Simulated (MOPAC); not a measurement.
**PM6-ORG (COSMO toluene, electric field (0, 0, 0.3) V/angstrom) run of C5H10O (3-methylbutanal)**

Aim: a geometry optimisation of C5H10O (3-methylbutanal). 

The calculation is run with MOPAC 23.2.5.

5 further runs of the same task are left out: 1 that didn't finish, 4 set aside as unsound or not needed.

## (1) The system as given

The species is C5H10O (16 atoms), meant as a singlet with charge 0. SMILES: `CC(C)CC=O`. Geometry: a rough force-field guess. This is one conformer, not always the lowest. The run starts from this shape.

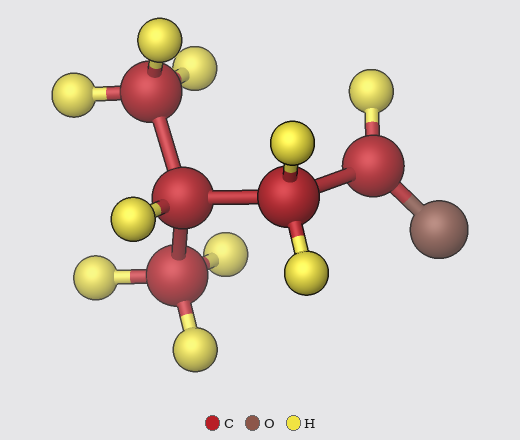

The structure, seen from a chosen angle (carbon red, oxygen brown, hydrogen yellow).

## (2) A structure relaxation at PM6-ORG (COSMO toluene, electric field (0, 0, 0.3) V/angstrom)

Contents of mol.xyz:

```xyz
16
C5H10O optimise
C      0.165600     0.088800     1.611700
C      0.305300    -0.600800     0.229400
C     -1.044400    -1.155400    -0.248300
C      0.908200     0.347600    -0.812300
C      0.042000     1.594800    -1.103700
O     -0.400500     1.723700    -2.253200
H      1.109900     0.497100     1.876800
H     -0.122600    -0.650100     2.319700
H     -0.598600     0.850800     1.593000
H      1.011600    -1.394000     0.331300
H     -1.383500    -1.917700     0.516500
H     -1.792800    -0.368500    -0.337600
H     -0.944800    -1.676900    -1.177300
H      1.888400     0.722500    -0.490100
H      1.091600    -0.209400    -1.776600
H     -0.135500     2.290000    -0.303700
```

Contents of mol.mop:

```
PM6-ORG FIELD=(0,0,0.3) GNORM=1 CYCLES=200 EPS=2.37 AUX(PRECISION=6) T=10M THREADS=1
C5H10O optimise

C   0.16560 1  0.08880 1  1.61170 1
C   0.30530 1 -0.60080 1  0.22940 1
C  -1.04440 1 -1.15540 1 -0.24830 1
C   0.90820 1  0.34760 1 -0.81230 1
C   0.04200 1  1.59480 1 -1.10370 1
O  -0.40050 1  1.72370 1 -2.25320 1
H   1.10990 1  0.49710 1  1.87680 1
H  -0.12260 1 -0.65010 1  2.31970 1
H  -0.59860 1  0.85080 1  1.59300 1
H   1.01160 1 -1.39400 1  0.33130 1
H  -1.38350 1 -1.91770 1  0.51650 1
H  -1.79280 1 -0.36850 1 -0.33760 1
H  -0.94480 1 -1.67690 1 -1.17730 1
H   1.88840 1  0.72250 1 -0.49010 1
H   1.09160 1 -0.20940 1 -1.77660 1
H  -0.13550 1  2.29000 1 -0.30370 1
```

Launch:

```console
$ obabel mol.xyz -omop -xk "PM6-ORG FIELD=(0,0,0.3) GNORM=1 CYCLES=200 EPS=2.37 AUX(PRECISION=6) T=10M THREADS=1" -O mol.mop
$ mopac mol.mop
```

mol.out:

```text
MOPAC v23.2.5
PM6-ORG CALCULATION RESULTS
[...]
 *  GNORM      - EXIT WHEN GRADIENT NORM DROPS BELOW 1.000
[...]
           Empirical Formula: C5 H10 O  =    16 atoms
      MOLECULAR POINT GROUP   :   C1
[...]
 CYCLE:     1 TIME:   0.016 TIME LEFT: 10.00M  GRAD.:   128.936 HEAT: -51.52802
[...]
 CYCLE:    21 TIME:   0.008 TIME LEFT: 10.00M  GRAD.:     0.996 HEAT: -56.92330
[...]
     SCF FIELD WAS ACHIEVED
[...]
          FINAL HEAT OF FORMATION =        -56.92330 KCAL/MOL =    -238.16707 KJ/MOL
          VAN DER WAALS AREA      =        135.32 SQUARE ANGSTROMS
          DIELECTRIC ENERGY       =         -0.10998 EV
          COSMO AREA              =        135.32 SQUARE ANGSTROMS
          COSMO VOLUME            =        129.01 CUBIC ANGSTROMS
          GRADIENT NORM           =          0.99572          =       0.24893 PER ATOM
          IONIZATION POTENTIAL    =         10.319923 EV
          HOMO LUMO ENERGIES (EV) =        -10.320  1.137
          NO. OF FILLED LEVELS    =         18
          MOLECULAR WEIGHT        =         86.1334         POINT GROUP:  C1
[...]
                             CARTESIAN COORDINATES
   1    C        0.161620677     0.104393292     1.590860419
   2    C        0.310823606    -0.590682121     0.227556819
   3    C       -1.035439351    -1.158948167    -0.241906517
   4    C        0.922939028     0.340851114    -0.831374197
   5    C        0.047473046     1.539926508    -1.125525395
   6    O       -0.429475897     1.761557472    -2.210222168
   7    H        1.105184927     0.555071857     1.915497858
   8    H       -0.140230142    -0.610785445     2.362482376
   9    H       -0.593421055     0.898867706     1.577819903
  10    H        1.017191909    -1.439126312     0.355562924
  11    H       -1.415171238    -1.910455206     0.457150956
  12    H       -1.809580596    -0.390444808    -0.347627516
  13    H       -0.939300002    -1.652371174    -1.217377742
[...]
              NET ATOMIC CHARGES AND DIPOLE CONTRIBUTIONS
  ATOM NO.   TYPE          CHARGE      No. of ELECS.   s-Pop       p-Pop
    1          C          -0.180898        4.1809     0.98730     3.19360
    2          C           0.029074        3.9709     1.00981     2.96112
    3          C          -0.181435        4.1814     0.98566     3.19577
    4          C          -0.252001        4.2520     1.02978     3.22222
    5          C           0.555033        3.4450     1.05235     2.39262
    6          O          -0.538001        6.5380     1.91801     4.61999
    7          H           0.047383        0.9526     0.95262
    8          H           0.043017        0.9570     0.95698
    9          H           0.053287        0.9467     0.94671
   10          H           0.050374        0.9496     0.94963
   11          H           0.047348        0.9527     0.95265
   12          H           0.059914        0.9401     0.94009
[...]
 DIPOLE           X         Y         Z       TOTAL
 POINT-CHG.     1.358    -1.055     2.477     3.015
 HYBRID         0.010     0.022    -0.055     0.060
 SUM            1.369    -1.033     2.422     2.967
[...]
 * JOB ENDED NORMALLY *
[...]
```

It took 0.28 s on 1 thread of Arm Neoverse N1, shared host.

The path in brief:

```
step  energy from the first frame kept (eV)  largest force (eV/Å)
   0                                 0.0000                3.1871
   1                                -0.1430                1.6063
   2                                -0.1436                2.2254
   3                                -0.1753                1.2157
   4                                -0.1770                1.5097
   5                                -0.1798                1.4078
   6                                -0.2150                0.5532
   7                                -0.2204                0.3396
   8                                -0.2231                0.2318
   9                                -0.2240                0.2463
  10                                -0.2262                0.2015
  11                                -0.2283                0.1788
  12                                -0.2298                0.2016
  13                                -0.2312                0.1208
  14                                -0.2316                0.1411
  15                                -0.2326                0.0438
  16                                -0.2332                0.0596
  17                                -0.2334                0.0636
  18                                -0.2336                0.0468
  19                                -0.2339                0.0377
  20                                -0.2340                0.0237
```

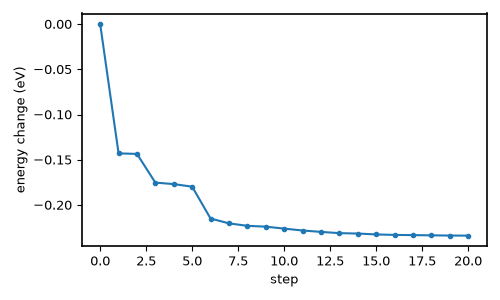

Energy along the run.

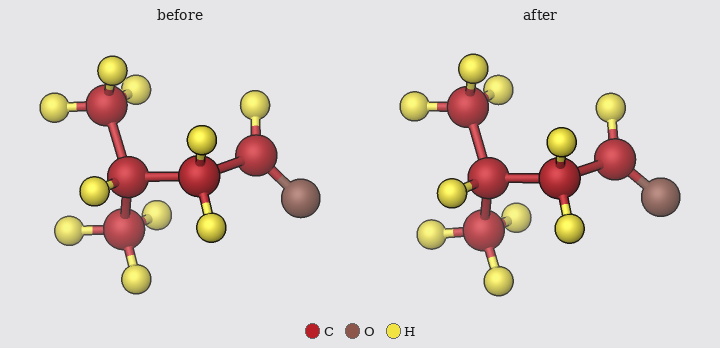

Before and after, at one scale.

After the run. Bond lengths: C1–C2 1.538 Å, C2–C3 1.535 Å, C2–C4 1.537 Å, C4–C5 1.514 Å, C5–O6 1.205 Å, C1–H7 1.095 Å, C1–H8 1.095 Å, C1–H9 1.096 Å, C2–H10 1.111 Å, C3–H11 1.094 Å, C3–H12 1.096 Å, C3–H13 1.097 Å, C4–H14 1.104 Å, C4–H15 1.107 Å, C5–H16 1.102 Å. Some angles: C1–C2–C3 110.7°, C1–C2–C4 112.1°, C3–C2–C4 111.3°, C2–C4–C5 112.6°, C4–C5–O6 123.3°, C1–C2–H10 107.7°, C3–C2–H10 108.1°, C4–C2–H10 106.8°, C2–C1–H7 111.4°, C2–C1–H8 110.9°.

## (3) Summary of results

At PM6-ORG (COSMO toluene, electric field (0, 0, 0.3) V/angstrom):

```
         quantity           value
    dipole moment          2.97 D
    HOMO–LUMO gap        11.46 eV
heat of formation  -56.9 kcal/mol
```

At the final geometry: Bond lengths: C1–C2 1.538 Å, C2–C3 1.535 Å, C2–C4 1.537 Å, C4–C5 1.514 Å, C5–O6 1.205 Å, C1–H7 1.095 Å, C1–H8 1.095 Å, C1–H9 1.096 Å, C2–H10 1.111 Å, C3–H11 1.094 Å, C3–H12 1.096 Å, C3–H13 1.097 Å, C4–H14 1.104 Å, C4–H15 1.107 Å, C5–H16 1.102 Å. Some angles: C1–C2–C3 110.7°, C1–C2–C4 112.1°, C3–C2–C4 111.3°, C2–C4–C5 112.6°, C4–C5–O6 123.3°, C1–C2–H10 107.7°, C3–C2–H10 108.1°, C4–C2–H10 106.8°, C2–C1–H7 111.4°, C2–C1–H8 110.9°. The optimisation took 20 steps and changed the energy by -0.234 eV.
